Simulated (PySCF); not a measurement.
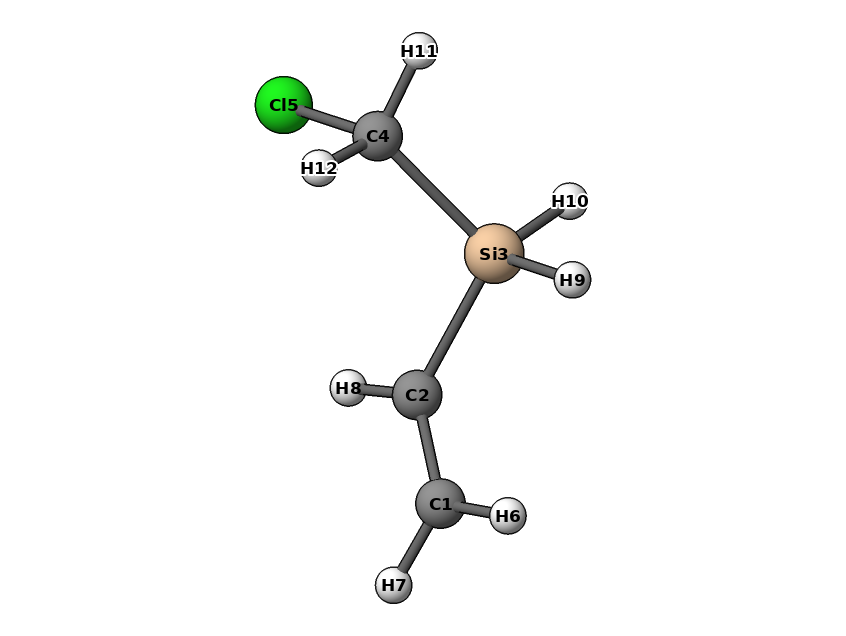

The questions are on isotropic NMR shieldings of the H atoms. Computed geometry: PBE0-D3(BJ)/def2-SVP optimisation. No frequency run is at hand to confirm it as a minimum. Properties computed with GIAO PBE0/cc-pVTZ NMR shielding, non-relativistic, gas phase (PySCF 2.14.0).

List the isotropic NMR shieldings of the H atoms.

```tsv
atom	σ (ppm)
H6	24.92
H7	24.79
H8	24.46
H9	26.84
H10	26.78
H11	28.32
H12	28.42
```

Time and hardware: the PBE0/cc-pVTZ NMR shielding run behind this (12 atoms in its input) took 32 s (wall time) on one thread of Arm Neoverse V2, with a peak memory of 1 GiB. The host was shared with other jobs.
